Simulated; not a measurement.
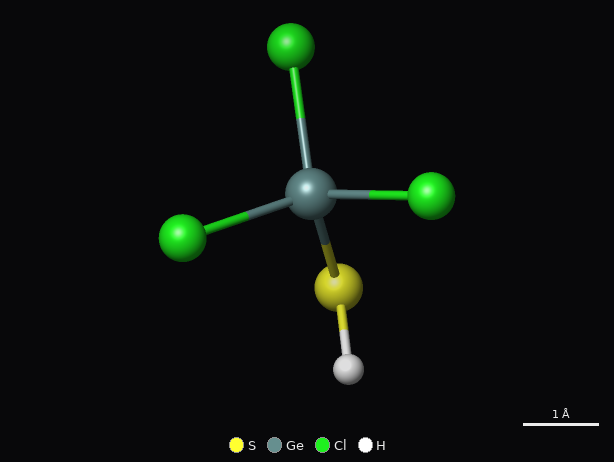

Starting geometry of the run.

Input file:

```yaml
crystal:
  periodic: [false, false, false]
  atoms:
    - {symbol: S, position_ang: [-1.043238, 0.605771, 1.367396]}
    - {symbol: Ge, position_ang: [0.338880, -0.255084, -0.094452]}
    - {symbol: Cl, position_ang: [1.722606, -1.452344, 0.981909]}
    - {symbol: Cl, position_ang: [-0.655234, -1.466785, -1.536038]}
    - {symbol: Cl, position_ang: [1.403020, 1.236867, -1.179041]}
    - {symbol: H, position_ang: [-1.724033, 1.267577, 0.414026]}
basis:
  gaussian: {orbitals: "6-31G*"}
hamiltonian: {xc: {name: PBE}, dispersion: d3bjatm}
md: {timestep: 0.5 fs, n_steps: 30, ensemble: nve, temperature: 1500, initial_velocities: maxwell_boltzmann, seed: 921}
```

It was started with:

```sh
dft run in.yaml --threads 4 --pin off --events-out ev --progress --plain --max-ram 10444MiB
```

Result (its end):

```
mean field -104903.92458370 eV, -3855.1481220171 hartree, gradient 7.5e-6 eV, S^2 0.000000; 1 other end points of the search recorded, 0 dependent functions left out
the calculation of the forces begins
reference -104903.92461961 eV, -3855.1481233367 hartree; 50, 50 occupied and 63, 63 virtual orbitals, 1294 factors
md step    30: t =    15.00 fs  T =  1248.5 K  F+E_penalty+E_count = -104904.16484222 eV  E_kin = 0.645549 eV  conserved = -104903.51929367 eV  (28 SCF iters)
Total energy: -104904.16487813 eV, -3855.1569526745 hartree
Atom 0 at    -1.100695     0.761645     1.427280 Å, force     0.570320    -0.330032    -0.939026 eV/Å
Atom 1 at     0.331200    -0.285101    -0.066135 Å, force    -0.242828     0.987600    -0.397906 eV/Å
Atom 2 at     1.739588    -1.563461     0.942914 Å, force    -0.015668     0.132819     0.094945 eV/Å
Atom 3 at    -0.603632    -1.578150    -1.583988 Å, force     0.108041     0.407911     0.392562 eV/Å
Atom 4 at     1.392224     1.366264    -1.206760 Å, force    -0.513325    -0.904703     0.595758 eV/Å
Atom 5 at    -1.375553     1.746422     0.501575 Å, force     0.093460    -0.293595     0.253667 eV/Å
Dipole moment:    -0.226200     0.170846     0.128547 e Å
```

The run converged.

The run behind this (6 atoms in its input) took 39 s on 4 threads of Arm Neoverse V1. The host was shared with other jobs. The program was a development build.
